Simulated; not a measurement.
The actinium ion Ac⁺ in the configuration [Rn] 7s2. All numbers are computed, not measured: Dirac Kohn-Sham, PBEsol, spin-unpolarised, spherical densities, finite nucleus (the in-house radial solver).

```
Z 89
configuration [Rn] 7s2
relativity Dirac
functional pbe_sol,pbe_sol
spin unpolarised
j_filling energy
nucleus finite rms 5.6697 fm
c 137.035999084
```

Wanted: the number of electrons inside radius r (solid) and the radial density 4πr²ρ (dashed).

The count levels off at 88 electrons. Half of them lie within 0.346 bohr, 90 % within 1.46 bohr and 99 % within 4.08 bohr. The radial density has minima at 0.0189, 0.0779 and 0.220 bohr, where the count stands at 2.1, 10.9 and 30.2; these part the shells that the density resolves.

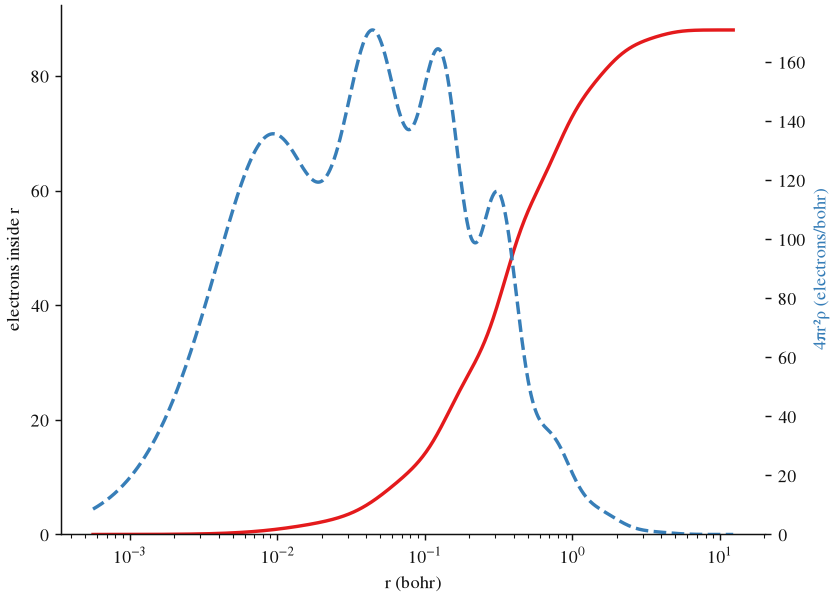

Cost: the run behind this took 0.19 s (wall time) on one thread (processor not recorded).
